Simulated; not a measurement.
# NaFeSi₂O₆ glass: how the network is joined

A NaFeSi₂O₆ glass at 2.76 g/cm³. 120 atoms were held at 4500 K as a melt, then quenched to 300 K at 20 K/ps, with the pair potential of Pedone and co-workers (2006); the structure is a snapshot at 300 K. The density was set from the start.

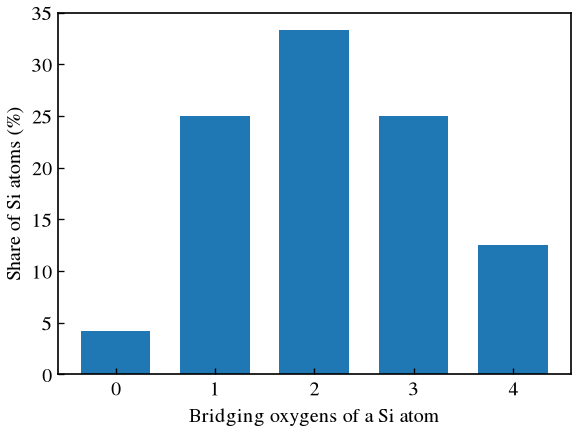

All 24 Si atoms have four oxygen neighbours. Bonds to Fe and Na aren't counted here. An oxygen bridges where it is bound to two or more Si atoms: 26 of the 72 oxygens do, 44 hang on one such atom and 2 on none. On average a Si atom has 2.17 bridging oxygens. Neighbouring units (each a Si atom with its oxygens) share one corner each, never an edge.

Values given without a source come from calculations.

Run time: 10 s on 1 × NVIDIA H100 80GB HBM3 with 6 threads of AMD EPYC 7R13 (Zen 3), shared host (SCF and DOS, PBE, spin-polarised, NaFeSi2O6, 120 atoms, k-mesh 1×1×1, cutoff 420 eV).
